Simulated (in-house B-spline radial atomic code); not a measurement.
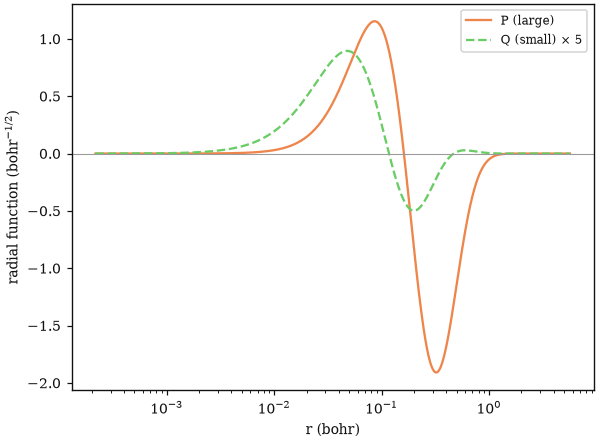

System: U⁷⁺ (Z = 92, 85 electrons), configuration [Kr] 4d9 4f14 5s2 5p6 5d10 6s2 6p6 (4d3/2: 4, 4d5/2: 5). Level of theory: Dirac-Hartree-Fock, average of configuration, Fermi nucleus, basis-set limit. Computed with an in-house B-spline radial code.

```
Z = 92
electrons = 85.0
configuration = 1s2 2s2 2p6 3s2 3p6 3d10 4s2 4p6 4d-4 4d+5 4f14 5s2 5p6 5d10 6s2 6p6
hamiltonian = dirac
method = hf
spin_polarised = False
nucleus = fermi
rms_radius = 5.8571
mass_number = 238
atomic_mass = 238.050786936
speed_of_light = 137.035999084
```

The plot shows the large and small radial components of one occupied spinor.

Question: Which spinor (n, l, j) is it?

Answer: It is 4d3/2. The spinor has κ = 2: the large component has l = 2 and 1 radial node (r = 0.161 bohr), the small one has l = 1. The small component carries 0.29 % of the norm; ⟨r⟩ = 0.349 bohr and the eigenvalue is −929.3 eV. The nodes of P give n − l − 1 and its extent picks the shell; Q has as many nodes as P for κ < 0 and one more for κ > 0.

Time and hardware: the run behind this took 1.1 s of wall time on one thread (processor not recorded).
